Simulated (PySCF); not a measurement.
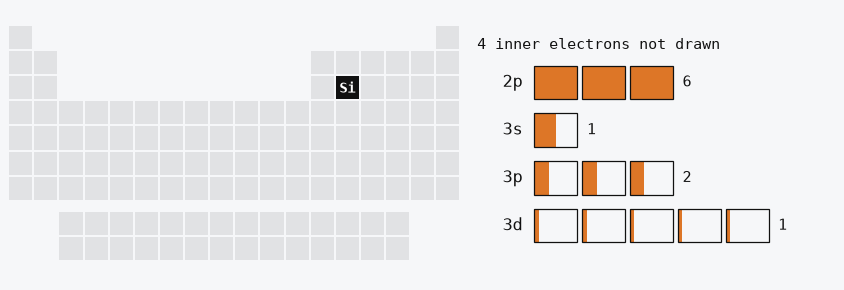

Fig. 1: Left, the place of silicon in the periodic table; right, the outer shells of the nominal configuration: a box for each of the 2l + 1 orbitals, shaded by the share of the shell that is filled, with the electron count at the right.

# Atomic calculation, with input and output: Si

Si, configuration 1s2 2s2 2p6 3s1 3p2 3d1, multiplicity 5. Computed at this level: unrestricted PBEsol, ANO-RCC-VTZP, spin-free X2C-1e, Gaussian nucleus (PySCF).

**Input file**
```python
from pyscf import gto, scf, dft, mp, cc
import basis_set_exchange as bse
mol = gto.M(atom="Si 0 0 0", charge=0, spin=4, symmetry="D2h",
            basis=gto.basis.parse(bse.get_basis("ANO-RCC-VTZP", elements=["Si"], fmt="nwchem")),
            nucmod="G")
mf = dft.UKS(mol, xc="PBEsol").sfx2c1e()
mf.irrep_nelec = {'Ag': (4, 2), 'B1u': (1, 1), 'B2u': (2, 1), 'B3u': (2, 1)}
mf.kernel()
```

The script is an equivalent of what the driver set up; the driver started from orbitals of its own, so the log can be shorter than this script's would be, and it computed the properties (radii, ⟨L²⟩, response) afterwards. It held the occupations shell by shell, which the script's counts by irreducible representation don't always enforce.

Hardware: 1 CPU thread, shared host.

**The program's output (extracts)**
```
damping factor = 0
level_shift factor = 0
DIIS = <class 'pyscf.scf.diis.CDIIS'>
diis_start_cycle = 1
diis_space = 10
diis_damp = 0
SCF conv_tol = 1e-09
SCF conv_tol_grad = None
number electrons alpha = 9  beta = 5
XC functionals = PBEsol
    J. P. Perdew, A. Ruzsinszky, G. I. Csonka, O. A. Vydrov, G. E. Scuseria, L. A. Constantin, X. Zhou, and K. Burke.,  Phys. Rev. Lett. 100, 136406 (2008)
    J. P. Perdew, A. Ruzsinszky, G. I. Csonka, O. A. Vydrov, G. E. Scuseria, L. A. Constantin, X. Zhou, and K. Burke.,  Phys. Rev. Lett. 100, 136406 (2008)
cycle= 1 E= -288.855392441978  delta_E= -0.00444  |g|= 0.0285  |ddm|= 0.315
cycle= 2 E= -288.855353396291  delta_E= 3.9e-05  |g|= 0.00935  |ddm|= 0.248
cycle= 3 E= -288.855202758817  delta_E= 0.000151  |g|= 0.0015  |ddm|= 0.131
cycle= 4 E= -288.855191322194  delta_E= 1.14e-05  |g|= 0.000129  |ddm|= 0.0288
cycle= 5 E= -288.855191267048  delta_E= 5.51e-08  |g|= 7.87e-06  |ddm|= 0.00193
cycle= 6 E= -288.855191267096  delta_E= -4.79e-11  |g|= 1.89e-06  |ddm|= 1.73e-05
converged SCF energy = -288.855191267096  <S^2> = 6.0000264  2S+1 = 5.0000106
```

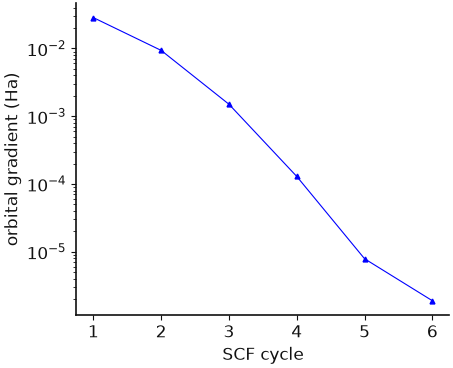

Fig. 2: Convergence: orbital gradient against the SCF cycle. The residual falls at every step. It goes from 0.029 to 1.9×10⁻⁶ in 6 steps.

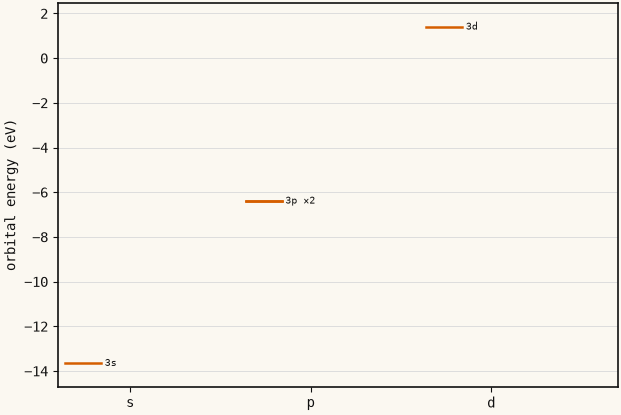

Fig. 3: Orbital energies of the mean field, from the top down to −13.7 eV, by angular momentum, α spin at the left of each column and β at the right; ×n counts the orbitals under one label. Empty levels that the record names by l alone aren't drawn. The highest filled orbital is 3d α at 1.40 eV, the lowest empty one s β at −8.25 eV. A filled level above zero isn't a property of the atom (see the remarks).

**Summary**

| quantity | value |
| --- | --- |
| outcome | converged; a filled orbital lies above zero |
| total energy | −288.855191 hartree |
| ⟨S²⟩ | 6.000 |
| ⟨L²⟩ | 7.92 |
| SCF iterations | 6 |
| CPU time | 0.54 s (integrals apart) |

**Notes**

The highest filled orbital (3d, 1.40 eV) lies above zero. Either the basis lacks functions of the right size for that shell or the functional's self-interaction leaves it unbound, so its level and radius depend on the basis and aren't properties of the atom. The driver held the occupations shell by shell, and empty p and s levels lie below the filled 3d. The script shown fixes the counts by irreducible representation only, so by itself it can fall to another configuration. This is not the ground configuration of the species. ⟨L²⟩ departs from that of the intended term, so the determinant mixes terms.
